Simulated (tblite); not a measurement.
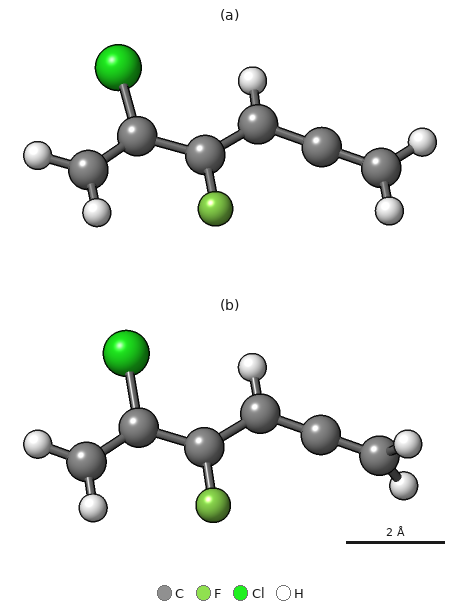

The structure of C₆H₅ClF (multiplicity 2) before (top) and after (bottom) a relaxation, at one scale.

A ball-and-stick model, seen at a tilt.

All numbers below come from tblite 0.8.0, GFN2-xTB geometry optimisation, gas phase. 

> What changed between the two?

The energy falls by 113.6 kJ/mol in 68 geometry steps. An H atom moves most after the best rigid fit: 1.25 Å. By element the largest moves are H 1.25 Å, Cl 0.26 Å, F 0.19 Å, C 0.10 Å. Near-neighbour distances that change, for instance: C–C 1.407 → 1.328 Å, C–C 1.344 → 1.405 Å, C–C 1.457 → 1.413 Å, C–C 1.313 → 1.287 Å. Among the angles between lasting bonds that change: C–C–H 120.3° → 116.3°, H–C–H 119.5° → 115.6°, C–C–Cl 119.3° → 115.9°.

Run time: the GFN2-xTB geometry optimisation behind this (13 atoms in its input) took 0.37 s (wall time) on one thread of Arm Neoverse V2, with a peak memory of 0.18 GiB. The host was shared with other jobs.
